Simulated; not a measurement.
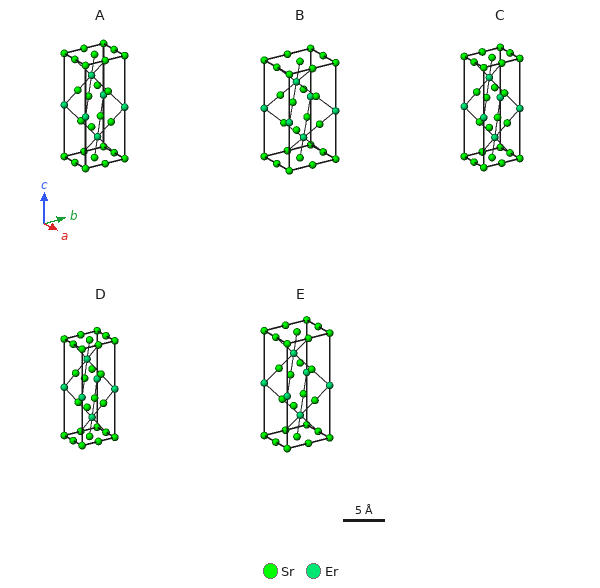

5 geometries from one relaxation of crystalline Sr₄Er (a generated structure, set up in R-3m) (coarse preliminary run), in shuffled order. A ball-and-stick model of the conventional cell (3 times the calculation's cell), seen slightly off an axis. Lengths and directions refer to the drawn axes.

These are results of DFT PBE, scalar-relativistic, plane waves, PAW; 4f electrons in the core of a trivalent norm-conserving potential, not measurements. (plane-wave cutoff 770 eV; k-point mesh 3 × 3 × 3; occupations gaussian; smearing width 0.1 eV; no spin polarisation; cell and atoms relaxed; force threshold 0.04 eV/Å; at most 70 steps)

Q: Put them in the order of the run, from the start to the converged end.

A: D, C, A, E, B. They are steps 0, 2, 4, 6, 12, at +7.154 eV per cell of the calculation, +3.183 eV per cell of the calculation, +1.122 eV per cell of the calculation, +0.384 eV per cell of the calculation relative to the last. No atom moves by more than 0.005 Å relative to the cell. Cell: a = b 6.325 → 8.934 Å (+41.3 %), c 12.175 → 12.162 Å (−0.1 %). Volume +99.3 %. Among the contacts that change: Sr–Sr 3.163 → 4.467 Å, Er–Sr 2.730 → 3.280 Å. Among the angles between lasting bonds that change: Sr–Er–Sr 70.8° → 85.8°, Sr–Er–Sr 109.2° → 94.2°. The space group stays R-3m (No. 166). Over 10 accepted moves (12 points after the start) the energy falls by 7.154 eV per cell of the calculation. All forces vanish by symmetry, so only the cell relaxes. The pressure goes from 22.18 to 0.00 GPa. The SCF was repeated twice at an unchanged geometry on a basis and grid sized afresh for the cell, which shifted the energy by 0.252 eV per cell of the calculation at most. Cost: 61 s on 1 thread of Arm Neoverse V2, on a shared host, peak memory 0.6 GiB.

Limits of the set-up: the k-point mesh is coarse for a cell with partly filled bands.
